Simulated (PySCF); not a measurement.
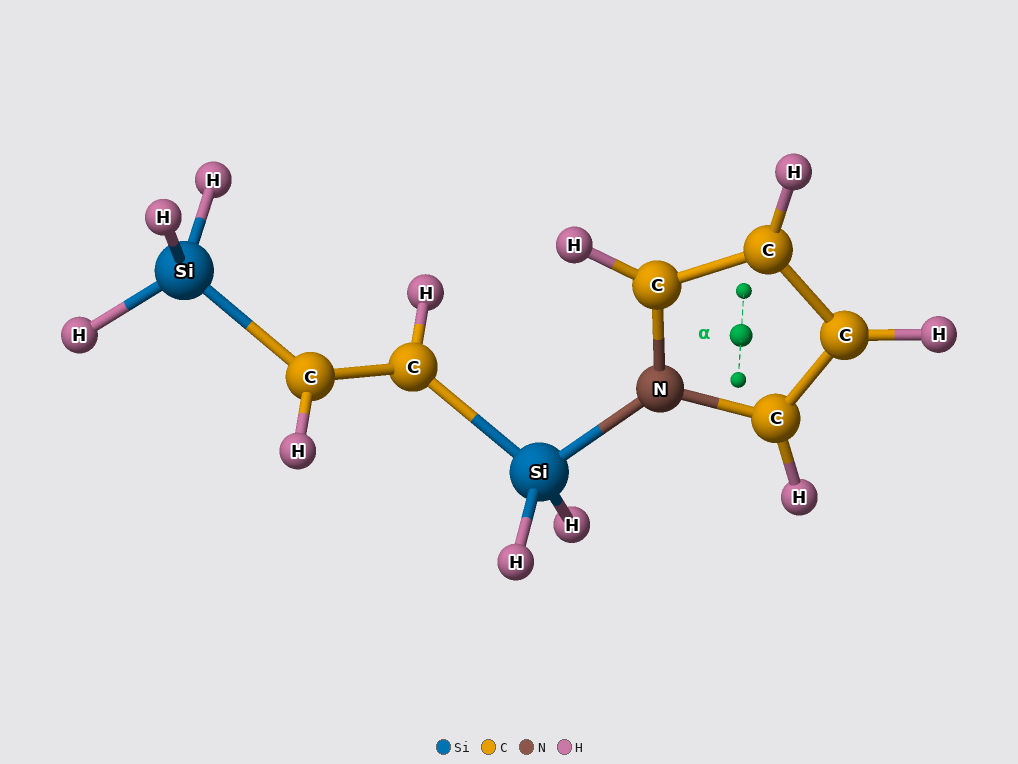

The small points mark where nucleus-independent chemical shifts (NICS) were computed: at the centre of each lettered ring and 1 Å above and below it. The computed structure is the end point of a GFN2-xTB optimisation. No frequency run is at hand to confirm it as a minimum. Properties computed with GIAO PBE0/pcSseg-1 NMR shielding, non-relativistic, gas phase (PySCF 2.14.0).

Give NICS(0), NICS(1) and the out-of-plane component NICS(1)zz for each ring (means of the two sides).

```json
{"ring": "α", "members": "C4N", "NICS(0)": "−12.8", "NICS(1)": "−11.0", "NICS(1)zz": "−29.7"}
```

Values in ppm.

**What do the values say about the ring currents?**

Ring α: diatropic, as in an aromatic ring. NICS is one index among several.

The geometry is semi-empirical. Around Si such bond lengths and angles can be off by a tenth of an ångström or more and by several degrees, and values that hang on the shape move with them.

Run time: the PBE0/pcSseg-1 NMR shielding run behind this (20 atoms in its input) needed 79 s of wall time on one thread of Intel Xeon at 2.7 GHz, with a peak memory of 0.99 GiB. The host was shared with other jobs.
